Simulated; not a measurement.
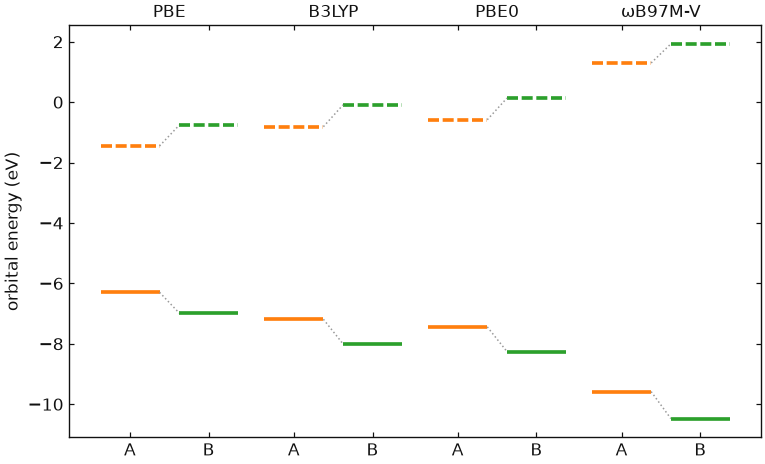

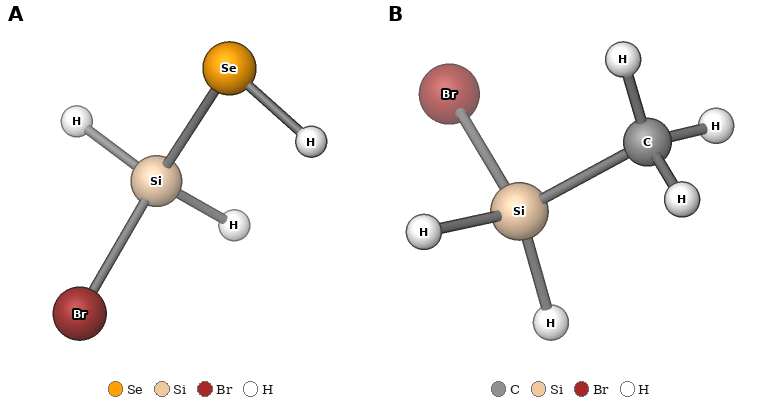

One change: A, SiH₃SeBr (SMILES [SeH][SiH2]Br), becomes B, CH₅BrSi (SMILES C[SiH2]Br). SeH on Si is replaced by CH₃. HOMO (solid) and LUMO (dashed) computed in def2-TZVPP at PBE0-D4/def2-TZVP geometries, both minima by their frequencies, gas phase. Empty levels above zero depend strongly on the basis.

> What does the change do to HOMO and LUMO?

PBE: the HOMO falls by 0.69 eV, the LUMO rises by 0.69 eV, and the separation goes from 4.84 to 6.22 eV. B3LYP: the HOMO falls by 0.82 eV, the LUMO rises by 0.72 eV, and the separation goes from 6.38 to 7.92 eV. PBE0: the HOMO falls by 0.82 eV, the LUMO rises by 0.72 eV, and the separation goes from 6.86 to 8.39 eV. ωB97M-V: the HOMO falls by 0.89 eV, the LUMO rises by 0.63 eV, and the separation goes from 10.88 to 12.40 eV.

> Do the functionals agree on the effect?

They agree on the direction for both levels; the HOMO shift lies between −0.89 and −0.69 eV and the LUMO shift between 0.63 and 0.72 eV, while the separations themselves differ by up to 6.2 eV between functionals.
